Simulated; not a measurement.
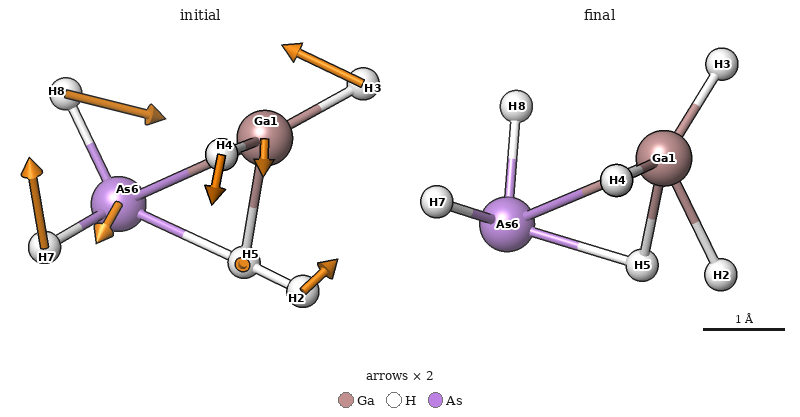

The structure of GaAsH$_{6}$ (coarse preliminary run) before (left) and after (right) a saddle-point search, at one scale. The orange arrows give the displacements, magnified 2 times.

Style: ball-and-stick. Shown at a tilt.

The reaction that was planned forms Ga1–As6, H2–H5 and breaks Ga1–H2, H5–As6 (atoms numbered from 1 in input order).

The calculation used an electronic-structure code, RKS PBE0-D4/def2-SVP.

> What changed between the two?

H8 moves most after the best rigid fit: 0.69 Å. Largest moves by element: H 0.69 Å, As 0.35 Å, Ga 0.25 Å. Among the contacts that change: Ga1–H2 2.022 → 1.710 Å, H2–H5 0.976 → 1.123 Å, Ga1–H5 1.859 → 1.746 Å, H5–As6 1.983 → 1.890 Å. Bond angles that change, for instance: Ga1–As6–H8 90.2° → 79.9°, Ga1–As6–H7 89.6° → 80.7°, H4–Ga1–As6 112.9° → 105.2°. The search converged after 22 steps with a largest force component of 0.026 eV/Å and a curvature of −7.73 eV/Å² along the mode that it followed. The run took roughly 6 core-minutes on a shared host.
